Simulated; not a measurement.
# fcc Au(111) / fcc Al(111) interface: transmission and 2AR

Wanted: 2AR for the fcc Au(111) / fcc Al(111) interface, at several levels.

Calculated with an electronic-structure code; plane-wave DFT, PBE, PAW files; ballistic transport by layer matching (Landauer), zero bias; PAW set soft_1, in the first sound run; inputs show where later runs differ.

**1. Starting point**

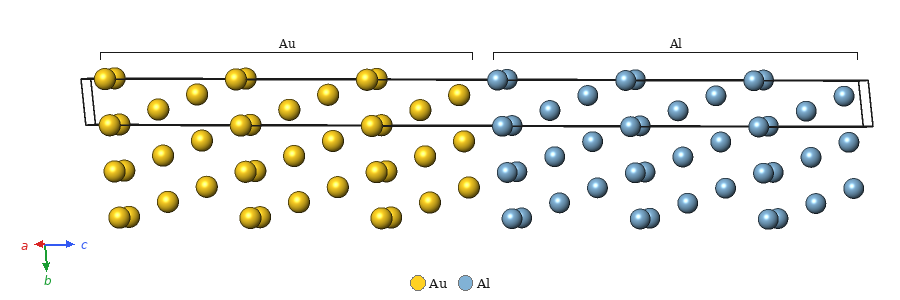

Start, viewed from the side, with the c axis across the page; gold yellow, aluminium light blue. 1×3×1 cells are drawn. Some periodic images of atoms are drawn too.

The cell holds 18 atoms: 9 Au and 9 Al. Its edges and angles: a = 2.873 Å, b = 2.873 Å, c = 42.227 Å, α = 90.0°, β = 90.0°, γ = 120.0°. It derives from Au and Al. Regions: Au, 9 atoms (9 Au); Al, 9 atoms (9 Al). The structure's axis is c.

**2. Transmission: PBE**

Both metals share one in-plane lattice, the mean of the two, each at its own atomic volume. The two leads are named in the middle of each metal, so that only one of the cell's two interfaces is crossed. The mesh across the current, 50×50, is finer than the density's, because channels open and close sharply across the zone. Energies from -0.27 to 0.27 eV in steps of 0.036 eV cover the slope of the Fermi function at 300 K, so the program can form a conductance.

File input.yaml:

```yaml
crystal:
  lattice:
    - [2.8730526337, 0.0, 0.0]
    - [-1.4365263169, 2.4881365672, 0.0]
    - [0.0, 0.0, 42.2268365803]
  atoms:
    - { symbol: Au, position: [0.0, 0.0, 0.0236816224] }
    - { symbol: Au, position: [0.3333333333, 0.6666666667, 0.0798581899] }
    - { symbol: Au, position: [0.6666666667, 0.3333333333, 0.1360347575] }
    - { symbol: Au, position: [0.0, 0.0, 0.192211325] }
    - { symbol: Au, position: [0.3333333333, 0.6666666667, 0.2483878925] }
    - { symbol: Au, position: [0.6666666667, 0.3333333333, 0.30456446] }
    - { symbol: Au, position: [0.0, 0.0, 0.3607410275] }
    - { symbol: Au, position: [0.3333333333, 0.6666666667, 0.416917595] }
    - { symbol: Au, position: [0.6666666667, 0.3333333333, 0.4730941626] }
    - { symbol: Al, position: [0.0, 0.0, 0.5286497181] }
    - { symbol: Al, position: [0.3333333333, 0.6666666667, 0.5835842617] }
    - { symbol: Al, position: [0.6666666667, 0.3333333333, 0.6385188053] }
    - { symbol: Al, position: [0.0, 0.0, 0.6934533489] }
    - { symbol: Al, position: [0.3333333333, 0.6666666667, 0.7483878925] }
    - { symbol: Al, position: [0.6666666667, 0.3333333333, 0.8033224361] }
    - { symbol: Al, position: [0.0, 0.0, 0.8582569797] }
    - { symbol: Al, position: [0.3333333333, 0.6666666667, 0.9131915233] }
    - { symbol: Al, position: [0.6666666667, 0.3333333333, 0.9681260669] }
kpoints:
  mp_grid: { grid: [15, 15, 1] }
hamiltonian:
  xc: pbe
  pseudopotentials: { kind: paw, paw: { folder: soft_1 } }
scf:
  occupations: { method: fermi_dirac, width: 0.1 }
output:
  transmission:
    leads: [[3, 4], [12, 13]]
    kmesh: [50, 50]
    e_range: [-0.27, 0.27]
    de: 0.036
  write_potential: true
  write_density: true
  volumetric_format: npy
  elf: true
```

Launch:

```
> dft run input.yaml --threads 4 --pin off --max-ram 15360MiB --backend cpu --events-out ev --progress --plain --runs-dir out
```

Numbers of over 12 decimals in the logs are rounded to 6 here.

What it wrote:

```text
Engine: dft, aarch64-unknown-linux-gnu
Pseudopotentials: kind: paw
Pseudopotential: Au, paw, valence charge 19, recommended cutoff 420 eV (normal), soft_1/Au.paw
Pseudopotential: Al, paw, valence charge 3, recommended cutoff 420 eV (normal), soft_1/Al.paw
Functional definition: PBE
  parameter kappa = 0.804
  parameter beta = 0.066725
  exchange = pbe_x(kappa = kappa, mu = beta*pi^2/3)
  correlation = pbe_c(beta = beta)
Crystal: 18 atoms, lattice volume = 301.861 Å³
Basis set: ecut = 420 eV, 5925 PW (Γ)
Bands: 119, of which v1, the nominal top of the filled ones, is band 99 counted from 1 (98 counted from 0)
Symmetry: 12 space group operations
Space group: P-3m1 (ITA 164), of the structure as read, at distance tolerance 6.7e-5 Å
k-points: 27 of 225
Non-local potential: Au, projectors of the file, l = 0: 3, l = 1: 2, l = 2: 2, l = 3: 1
Non-local potential: Al, projectors of the file, l = 0: 2, l = 1: 2, l = 2: 1
PAW form: soft (Blöchl's): semilocal exchange-correlation on the pseudo side does not see the compensation charge
PAW one-centre angular grid: Au, 590 points (default); XC on 64 Gauss nodes
PAW one-centre angular grid: Al, 110 points (default); XC on 64 Gauss nodes
Initial density: superposition of atomic densities (chi_scale 0.1, normalization cell, long waves of neutral atoms (reshape's long-wave potential 66.10 eV rms, cloud 2.57 Å wide))
Initial wavefunctions: pseudopotential atomic-orbital guess
Functional: x = pbe(κ = 0.804, μ = 0.219515), c = pbe(β = 0.066725)
SCF iter   1: F=—  HF=-123215.927097 eV  |F-HF|=—  |Δ(HF+E_count)|=         —  Δρ=1.24e-1  dr2=2.42e3  ethr=3.10e-3  ⟨swp⟩=7.0  Hψ=12825  notcnv=0  defer=32
preconditioner: auto → Kerker (q_TF=auto, 2.543 Å⁻¹)  [metal: Δε(μ)=0.010 eV  Ē_g=6.121 eV  σ=0.100 eV  W_gap=0.02  n_scr=64 (ndim 8)  ℏωp=24.0 eV  f_vac=0.000  D(μ)=16.80/eV (n_scr^D=192)]
SCF iter   2: F=—  HF=-123206.177411 eV  |F-HF|=—  |Δ(HF+E_count)|=    9.75e0  Δρ=6.33e-2  dr2=9.14e2  ethr=3.10e-3  ⟨swp⟩=2.4  Hψ=5566  notcnv=0  defer=90
SCF iter   3: F=—  HF=-123200.391746 eV  |F-HF|=—  |Δ(HF+E_count)|=    5.79e0  Δρ=2.28e-2  dr2=2.14e2  ethr=3.10e-3  ⟨swp⟩=2.9  Hψ=4413  notcnv=0  defer=112
SCF iter   4: F=—  HF=-123198.970400 eV  |F-HF|=—  |Δ(HF+E_count)|=    1.42e0  Δρ=8.72e-3  dr2=2.61e1  ethr=3.10e-3  ⟨swp⟩=2.5  Hψ=3973  notcnv=0  defer=133
SCF iter   5: F=—  HF=-123198.718342 eV  |F-HF|=—  |Δ(HF+E_count)|=   2.52e-1  Δρ=3.05e-3  dr2=1.62e0  ethr=3.10e-3  ⟨swp⟩=1.4  Hψ=3475  notcnv=0  defer=127
SCF iter   6: F=—  HF=-123198.695051 eV  |F-HF|=—  |Δ(HF+E_count)|=   2.33e-2  Δρ=9.21e-4  dr2=4.91e-2  ethr=8.20e-4  ⟨swp⟩=2.0  Hψ=3395  notcnv=0  defer=135
SCF iter   7: F=—  HF=-123198.692791 eV  |F-HF|=—  |Δ(HF+E_count)|=   2.26e-3  Δρ=3.25e-4  dr2=1.41e-2  ethr=2.48e-5  ⟨swp⟩=1.0  Hψ=3077  notcnv=0  defer=135
SCF iter   8: F=—  HF=-123198.692255 eV  |F-HF|=—  |Δ(HF+E_count)|=   5.36e-4  Δρ=1.37e-4  dr2=3.31e-3  ethr=7.10e-6  ⟨swp⟩=1.0  Hψ=3077  notcnv=0  defer=135
SCF iter   9: F=—  HF=-123198.692196 eV  |F-HF|=—  |Δ(HF+E_count)|=   5.95e-5  Δρ=5.66e-5  dr2=3.51e-4  ethr=1.67e-6  ⟨swp⟩=1.0  Hψ=3077  notcnv=0  defer=135
SCF iter  10: F=—  HF=-123198.692202 eV  |F-HF|=—  |Δ(HF+E_count)|=   5.97e-6  Δρ=1.78e-5  dr2=1.15e-5  ethr=1.77e-7  ⟨swp⟩=1.0  Hψ=3077  notcnv=0  defer=135
SCF iter  11: F=—  HF=-123198.692548 eV  |F-HF|=—  |Δ(HF+E_count)|=   3.46e-4  Δρ=5.14e-6  dr2=1.08e-6  ethr=5.83e-9  ⟨swp⟩=1.2  Hψ=3168  notcnv=0  defer=135
SCF iter  12: F=—  HF=-123198.692548 eV  |F-HF|=—  |Δ(HF+E_count)|=   5.83e-8  Δρ=1.85e-6  dr2=2.70e-7  ethr=5.45e-10  ⟨swp⟩=1.2  Hψ=3093  notcnv=0  defer=135
SCF iter  13: F=-123198.692548 eV  HF=-123198.692548 eV  |F-HF|=8.56e-9  |Δ(HF+E_count)|=   7.65e-9  Δρ=6.79e-7  dr2=9.35e-9  ethr=5.05e-11  ⟨swp⟩=11.4  Hψ=11025  notcnv=0
SCF 1 converged in 13 iterations: F = -123198.692548 eV  dr2 = 9.35e-9
  greatest PAW one-centre occupation: 1.000 electrons in one spin orbital (limit 2), on the Au atom at site 8 (counted from 0), in its partial waves of l = 0
transmission: 704 of 7020 steps passed
transmission: 1406 of 7020 steps passed
[...]
transmission: 7020 of 7020 steps passed
SCF converged after 13 iterations
Free energy (F): -123198.692548 eV
Harris-Foulkes:  -123198.692548 eV  (|F-HF|=8.56e-9)
Internal energy: -123198.478289 eV  (E = F + TS)
E sigma→0 (E₀):  -123198.585419 eV
Entropy (-TS):   -0.214259 eV (-11.903 meV/atom)
Fermi energy:    14.471153 eV
--- Per-component energies (eV) ---
  E_band       = -2677.632897
  E_kinetic    = 5406.844129
  E_local      = -467612.238388  (includes V_loc(G=0)·N_el)
  E_nonlocal   = 970.280521
  E_hartree    = 232385.894444
  E_xc         = -2279.347785
  E_vxc        = -2619.315543  (∫ρ·V_xc dr)
  E_paw        = -91807.989779  (= ΣΔE_a)
  E_vpaw       = -3594.962974  (= ΣTr[D̂ρ^β])
  E_aug_tail   = 0.015300  (compensation charges beyond the density's cutoff)
  E_ewald      = 199738.063269
  E_smearing   = -0.214259  (= −TS)
  E_closure    = 0.000000  (closes the sum)
  Σ components = -123198.692548   (vs F -123198.692548, Δ=0.00e0)
--- Band table (eV; the first three rows and the last of 27) ---
  k-point 0: bands = [... 95 lower, 12.1336, 12.1336, 12.3306, 12.3306, 12.3902, 13.2462, 14.3761, 15.9020, ... 16 higher]
  k-point 1: bands = [... 95 lower, 12.1366, 12.1423, 12.3398, 12.7936, 12.9197, 13.7934, 14.5248, 16.0240, ... 16 higher]
  k-point 2: bands = [... 95 lower, 12.2131, 12.3637, 12.6203, 13.4036, 13.5774, 14.7419, 14.9512, 16.4059, ... 16 higher]
  k-point 26: bands = [... 95 lower, 12.8860, 13.1880, 13.7115, 13.7115, 14.9875, 14.9875, 15.1453, 15.7518, ... 16 higher]
--- Transmission ---
  basis      : 61 plane waves across, 30 finite elements along
  points     : 234, standing for a mesh of 50 x 50
  filling    : by the input's occupations and mesh, since the crystals that have channels conduct as metals do. If one of these is a semiconductor, that mesh has misplaced its level
  energies   : 16 from -0.270000 to 0.270000 eV about the Fermi level, 0.036000 eV apart; the leads are filled to 0.000000 eV, and channels, transmission and decay are at 0.018000 eV
  crystal 0  : Au1, at the sites [3, 4], period 2.3722 Å, over 21.35 Å; its Hamiltonian steps by up to 2.2 meV
    offset         : up to 0.0000 Å between an atom of the period and one for which it stands
    filled         : 44.6 meV over the level at which it is neutral
    channels       : 8.052000e-1 a spin
    conductance    : 8.6040e14 S/m² at 300 K; may be off by some 0.0 % by where its bands' edges are placed, 1.1 % from the k-mesh, 1.2 % from the distance to neutral
    slowest decay  : 0.0262 /Å at (0.0600, 0.0400)
  crystal 1  : Al1, at the sites [12, 13], period 2.3197 Å, over 20.88 Å; its Hamiltonian steps by up to 7.4 meV
    offset         : up to 0.0000 Å between an atom of the period and one for which it stands
    filled         : 44.8 meV over the level at which it is neutral
    channels       : 1.366000e0 a spin
    conductance    : 1.4722e15 S/m² at 300 K; may be off by some 0.0 % by where its bands' edges are placed, 1.4 % from the k-mesh, 1.3 % from the distance to neutral
    slowest decay  : 0.0515 /Å at (0.3000, 0.3000)
  junction   : crystal 0 to crystal 1, 10.98 to 29.74 Å
    transmission   : 7.231864e-1 a spin
    conductance    : 7.7664e14 S/m² at 300 K (7.8124e14 on every other point, 7.7676e14 on every other energy)
    error estimate : 0.0 % from the energy spacing and 0.0 % from band edges of the leads and from resonances (wavevectors taken as independent; lower de), 1.2 % from the k-mesh, 0.7 % from the steps of its leads' Hamiltonians or their offsets (lay more layers), 1.3 % from the distance to neutral
    resistance     : 3.6682e-4 Ω µm² beyond half of each lead's own
```

The job ended after 2.1 min (4 threads of Arm Neoverse V1, shared host; peak memory 1.3 GiB; 7.9 min of CPU time).

Reading the cycles: dr2 is the Hartree energy of the density residual (eV), the measure of convergence; HF is the Harris–Foulkes estimate of the energy, which meets the free energy F at convergence.

Numbers from this step:

- free energy: -123198.6925 eV
- energy at zero smearing: -123198.5854 eV
- Fermi energy: 14.47 eV
- cell area: 7.149 Å²
- step of the lead's potential: 2.2 meV
- ballistic conductance of the lead: 8.60e14 S/m²
- estimated errors of the lead's conductance: 0, 1.1, 1.2 % (band edges, k-mesh, distance from neutral)
- lead conductance per cell: 0.7938 G₀
- step of the upper lead's potential: 7.4 meV
- ballistic conductance of the upper lead: 1.47e15 S/m²
- conductance of the junction: 7.77e14 S/m²
- junction conductance per cell: 0.7165 G₀
- estimated errors of the junction's conductance: 0, 0, 1.2, 0.7, 1.3 % (energy step, band edges, k-mesh, leads' steps, distance from neutral)
- area resistance that the stack adds (contact term taken off, spin by spin): 0.3668 fΩ m²

Per spin. Transmission, zone mean against energy, zero at the Fermi level:

```csv
energy (eV),"transmission, zone mean"
-0.270,0.693
-0.234,0.693
-0.198,0.691
-0.162,0.692
-0.126,0.697
-0.090,0.700
-0.054,0.704
-0.018,0.710
0.018,0.723
0.054,0.732
0.090,0.734
0.126,0.737
0.162,0.738
0.198,0.737
0.234,0.739
0.270,0.742
```

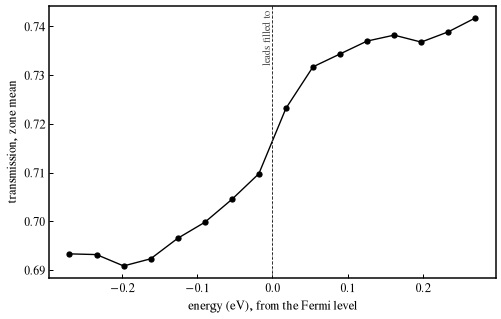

Transmission, zone mean, plotted against energy.

Per spin. Open channels, zone mean against energy, zero at the Fermi level:

```csv
energy (eV),lead,upper lead
-0.270,0.769,1.29
-0.234,0.769,1.29
-0.198,0.772,1.28
-0.162,0.776,1.28
-0.126,0.774,1.32
-0.090,0.779,1.33
-0.054,0.779,1.33
-0.018,0.784,1.36
0.018,0.805,1.37
0.054,0.81,1.39
0.090,0.805,1.39
0.126,0.805,1.39
0.162,0.805,1.41
0.198,0.805,1.41
0.234,0.808,1.42
0.270,0.808,1.44
```

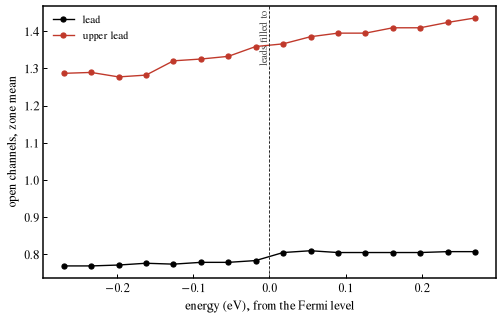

Open channels, zone mean, plotted against energy.

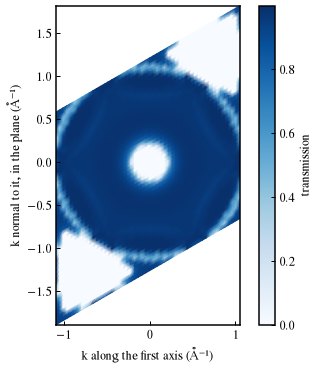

Transmission over k1 and k2. At -0.0180 eV from the Fermi level (the log's summary may quote the solved energy on the other side of it).

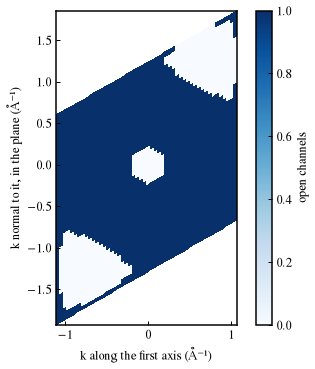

Open channels over k1 and k2. At -0.0180 eV from the Fermi level (the log's summary may quote the solved energy on the other side of it).

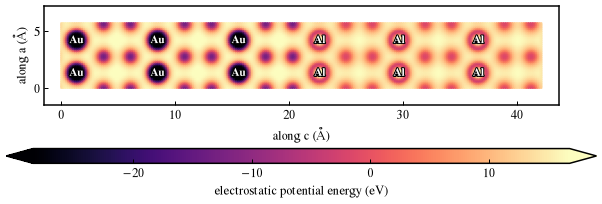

Electrostatic potential energy in the ca plane at fractional y = 0.000, with atoms of Au and Al within 0.2 Å of it. With pseudopotentials it is smooth inside the atoms' cores, unlike the true potential. The map starts off the cell's origin, so that atoms lie inside it.

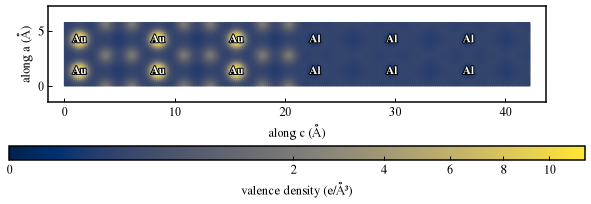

Valence density in the ca plane at fractional y = 0.000, with atoms of Au and Al within 0.2 Å of it. It is the smooth field of the valence electrons, not physical close to the nuclei. The map starts off the cell's origin, so that atoms lie inside it. The colour scale is stretched toward low values.

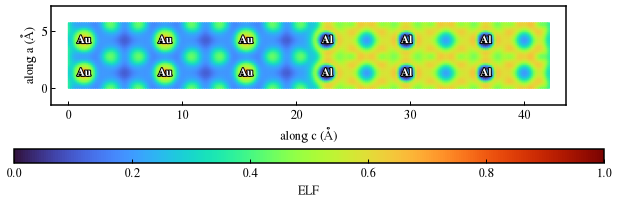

ELF in the ca plane at fractional y = 0.000, with atoms of Au and Al within 0.2 Å of it. It is the smooth field of the valence electrons, not physical close to the nuclei. The map starts off the cell's origin, so that atoms lie inside it.

The larger of the two leads' potential steps is 7.4 meV from period to period, small in itself. The program estimates the junction's conductance to 1.2 % from the k-mesh, 1.3 % from the leads' distance from neutral and 0.7 % from their steps.

**3. Resistance: PBE**

This step: plane-wave DFT, PBE, PAW files; ballistic transport by layer matching (Landauer), zero bias; specific resistance of one interface, 1/T less the mean of the leads' 1/N; PAW set soft_1.

This step gave:

```
area resistance                                           : 0.3665 fΩ m²
T over the leads' mean channel count                      : 0.6657
twice the interface resistance (2AR, or 2AR* for magnets) : 0.7330 fΩ m²
```

Twice the interface resistance is 0.733 fΩ m² here.

By hand, with T and the leads' channels N averaged over the energies near the Fermi level: RA = A (h/2e²)(1/T − ½[1/N₁ + 1/N₂]) = 7.149×10⁻²⁰ m² × 12 906 Ω × (1/0.7173 − ½[1/0.7944 + 1/1.361]) = 0.367 fΩ m².

**4. Transmission: PBE, coarse mesh, least span asked of the mesh across the current 40 Å**

The same cell on a mesh a third as fine shows what a quick run would give. To save time only the energies from -0.06 to 0.06 eV are solved. The mesh is 18×18 and the cutoff, the files' own for this level, 420 eV.

This step: plane-wave DFT, PBE, PAW files; ballistic transport by layer matching (Landauer), zero bias; PAW set soft_1.

Changes to input.yaml since step 2:

```diff
@@ -34,5 +34,5 @@
     leads: [[3, 4], [12, 13]]
-    kmesh: [50, 50]
-    e_range: [-0.27, 0.27]
-    de: 0.036
+    kmesh: [18, 18]
+    e_range: [-0.06, 0.06]
+    de: 0.04
   write_potential: true
@@ -40,2 +40 @@
   volumetric_format: npy
-  elf: true
```

What it wrote:

```text
[...]
Crystal: 18 atoms, lattice volume = 301.861 Å³
Basis set: ecut = 420 eV, 5925 PW (Γ)
Bands: 119, of which v1, the nominal top of the filled ones, is band 99 counted from 1 (98 counted from 0)
Symmetry: 12 space group operations
[...]
k-points: 27 of 225
[...]
SCF iter   1: F=—  HF=-123215.927097 eV  |F-HF|=—  |Δ(HF+E_count)|=         —  Δρ=1.24e-1  dr2=2.42e3  ethr=3.10e-3  ⟨swp⟩=7.0  Hψ=12825  notcnv=0  defer=32
[...]
SCF iter  13: F=-123198.692548 eV  HF=-123198.692548 eV  |F-HF|=8.56e-9  |Δ(HF+E_count)|=   7.65e-9  Δρ=6.79e-7  dr2=9.35e-9  ethr=5.05e-11  ⟨swp⟩=11.4  Hψ=11025  notcnv=0
SCF 1 converged in 13 iterations: F = -123198.692548 eV  dr2 = 9.35e-9
[...]
transmission: 112 of 1110 steps passed
transmission: 224 of 1110 steps passed
[...]
transmission: 1110 of 1110 steps passed
SCF converged after 13 iterations
Free energy (F): -123198.692548 eV
[...]
Internal energy: -123198.478289 eV  (E = F + TS)
E sigma→0 (E₀):  -123198.585419 eV
Entropy (-TS):   -0.214259 eV (-11.903 meV/atom)
Fermi energy:    14.471153 eV
[...]
--- Band table (eV; the first three rows and the last of 27) ---
  k-point 0: bands = [... 95 lower, 12.1336, 12.1336, 12.3306, 12.3306, 12.3902, 13.2462, 14.3761, 15.9020, ... 16 higher]
  k-point 1: bands = [... 95 lower, 12.1366, 12.1423, 12.3398, 12.7936, 12.9197, 13.7934, 14.5248, 16.0240, ... 16 higher]
  k-point 2: bands = [... 95 lower, 12.2131, 12.3637, 12.6203, 13.4036, 13.5774, 14.7419, 14.9512, 16.4059, ... 16 higher]
  k-point 26: bands = [... 95 lower, 12.8860, 13.1880, 13.7115, 13.7115, 14.9875, 14.9875, 15.1453, 15.7518, ... 16 higher]
--- Transmission ---
  basis      : 61 plane waves across, 30 finite elements along
  points     : 37, standing for a mesh of 18 x 18
[...]
channels       : 8.055556e-1 a spin
    conductance    : none, the energies end too early or step too widely for 300 K: set another output.transmission.e_range or a lower de, or, where they end at an eighth of basis.ecutwfc, a higher one
    slowest decay  : 0.1074 /Å at (0.0556, 0.0000)
[...]
channels       : 1.373457e0 a spin
[...]
slowest decay  : 0.0921 /Å at (0.3333, 0.3333)
  junction   : crystal 0 to crystal 1, 10.98 to 29.74 Å
    transmission   : 7.284796e-1 a spin
[...]
```

It took 30 s on 4 threads; peak memory 1.3 GiB.

The run finished; it serves as a test, and its numbers are not taken as the result.

**5. Resistance: PBE, coarse mesh**

This step: plane-wave DFT, PBE, PAW files; ballistic transport by layer matching (Landauer), zero bias; specific resistance of one interface, 1/T less the mean of the leads' 1/N; PAW set soft_1.

Numbers from this step:

| Item | Value |
| --- | --- |
| area resistance | 0.3563 fΩ m² |
| T over the leads' mean channel count | 0.6744 |
| twice the interface resistance (2AR, or 2AR* for magnets) | 0.7127 fΩ m² |

Twice the interface resistance is 0.713 fΩ m² here, against 0.733 in the first run; 67.4 % of the two leads' mean channel count pass, 66.6 % before.

(Continued in part 2 of 2.)

[Logs are printed without paths, hosts, clocks, repeated set-up lines and the standing remarks that a program may print on its own settings, such as how far it seeks lower states.]

[Hosts, paths, dates, database ids (printed as entryN), source tags and the programs' standing remarks are cut or masked in the printed files.]
